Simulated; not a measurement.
Consider SnPb2Se3.

```
Sn Pb Se
1.0
     5.97582    0.00000    0.00000
     0.00000   17.62926    0.00000
     0.00000    0.00000    2.99271
Sn Pb Se
2 4 6
Direct
  0.00000 0.00000 0.50000
  0.50000 0.50000 0.50000
  0.00000 0.33085 0.00000
  0.50000 0.83085 0.00000
  0.00000 0.66915 0.00000
  0.50000 0.16915 0.00000
  0.00000 0.84249 0.00000
  0.50000 0.34249 0.00000
  0.00000 0.15751 0.00000
  0.50000 0.65751 0.00000
  0.00000 0.50000 0.00000
  0.50000 0.00000 0.00000
```

Space group Cmmm; a cell that goes back to a database of computed crystals (as listed there, or changed since), not necessarily the ambient phase; started from the SrCu2O3-65 prototype, which need not be the ambient phase.

Theory: DFT, PBEsol, plane waves, PAW.

> What can the converged valence pseudo-density and electron localisation function tell about the bonding?

Pb–Se (2.98 Å): the density is about 0.24 e/Å³ at the midpoint; the ELF is about 0.30 at the midpoint.
Pb–Se (3.06 Å): ρ at the midpoint is about 0.22 e/Å³; the ELF is about 0.30 at the midpoint.
Sn–Se (3.34 Å): ρ at the midpoint is about 0.13 e/Å³; the ELF is about 0.25 at the midpoint; no shared electron pair shows on this line.

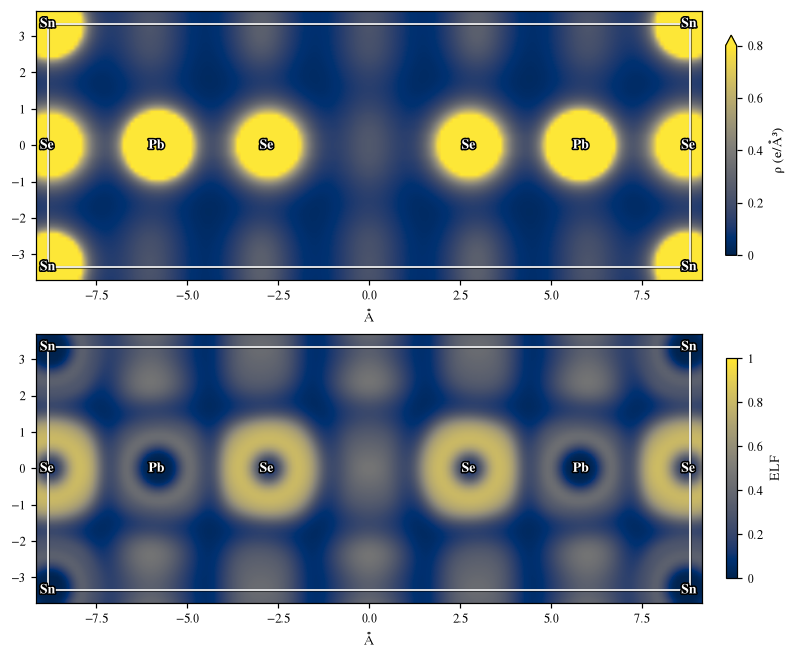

Computed valence pseudo-density and electron localisation function on the (101̄) plane of the conventional cell, in this order. 

Cost: the PBEsol relaxation behind this (6 atoms in its input) took 2.2 min of wall time on 2 threads of Arm Neoverse V2, with a peak memory of 0.65 GiB. Command: `dft run input.yaml --threads 2 --pin off --max-ram 2211MiB --backend cpu --events-out ev --progress --plain --runs-dir out`. The host was shared with other jobs. The program was a development build.
